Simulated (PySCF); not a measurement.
**Run report: In³⁺, atomic calculation**

- system: In³⁺, configuration 1s2 2s2 2p6 3s2 3p6 3d10 4s2 4p6 4d10, multiplicity 1.
- method: unrestricted PBE, def2-TZVPPD with ECP28, scalar-relativistic core potential (PySCF)

### Input
```python
from pyscf import gto, scf, dft, mp, cc
mol = gto.M(atom="In 0 0 0", charge=3, spin=0, symmetry="D2h",
            basis="def2-TZVPPD",
            ecp="def2-TZVPPD")
mf = dft.UKS(mol, xc="PBE")
mf.irrep_nelec = {'Ag': (3, 3), 'B1g': (1, 1), 'B2g': (1, 1), 'B3g': (1, 1), 'B1u': (1, 1), 'B2u': (1, 1), 'B3u': (1, 1)}
mf.kernel()
```

The script is an equivalent of what the driver set up; the driver started from orbitals of its own, so the log can be shorter than this script's would be, and it computed the properties (radii, ⟨L²⟩, response) afterwards. It held the occupations shell by shell, which the script's counts by irreducible representation don't always enforce.

Hardware: 1 CPU thread, shared host.

### Output (extracts)
```
damping factor = 0
level_shift factor = 0
DIIS = <class 'pyscf.scf.diis.CDIIS'>
diis_start_cycle = 1
diis_space = 10
diis_damp = 0
SCF conv_tol = 1e-09
SCF conv_tol_grad = None
number electrons alpha = 9  beta = 9
XC functionals = PBE
    J. P. Perdew, K. Burke, and M. Ernzerhof.,  Phys. Rev. Lett. 77, 3865 (1996)
    J. P. Perdew, K. Burke, and M. Ernzerhof.,  Phys. Rev. Lett. 78, 1396 (1997)
    J. P. Perdew, K. Burke, and M. Ernzerhof.,  Phys. Rev. Lett. 77, 3865 (1996)
    J. P. Perdew, K. Burke, and M. Ernzerhof.,  Phys. Rev. Lett. 78, 1396 (1997)
cycle= 1 E= -188.15766653397  delta_E= -0.00363  |g|= 0.0616  |ddm|= 0.441
cycle= 2 E= -188.158084877387  delta_E= -0.000418  |g|= 0.0484  |ddm|= 0.112
cycle= 3 E= -188.158705549114  delta_E= -0.000621  |g|= 0.000404  |ddm|= 0.0504
cycle= 4 E= -188.158705596255  delta_E= -4.71e-08  |g|= 1.88e-06  |ddm|= 0.000373
cycle= 5 E= -188.158705596256  delta_E= -7.11e-13  |g|= 1.73e-08  |ddm|= 2.14e-06
converged SCF energy = -188.158705596256  <S^2> = 3.5527137e-15  2S+1 = 1
```

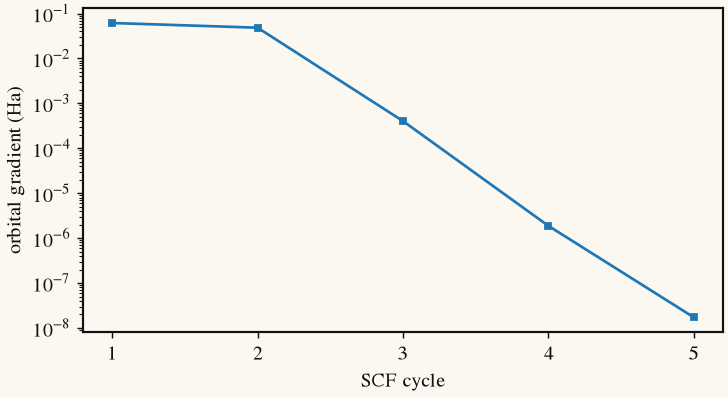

Fig. 1: Convergence: orbital gradient against the SCF cycle. The residual falls at every step. It goes from 0.062 to 1.7×10⁻⁸ in 5 steps.

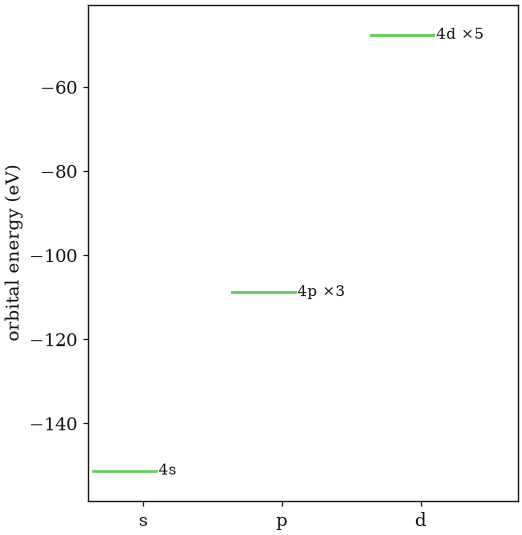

Fig. 2: Orbital energies of the mean field, from the top down to −151.3 eV, by angular momentum; ×n counts the orbitals under one label. The highest filled orbital is 4d at −47.7 eV, the lowest empty one s at −33.1 eV.

### Results in brief

- outcome: converged
- total energy (valence electrons, under a core potential): −188.158706 hartree
- SCF iterations: 5
- CPU time: 0.59 s (integrals apart)
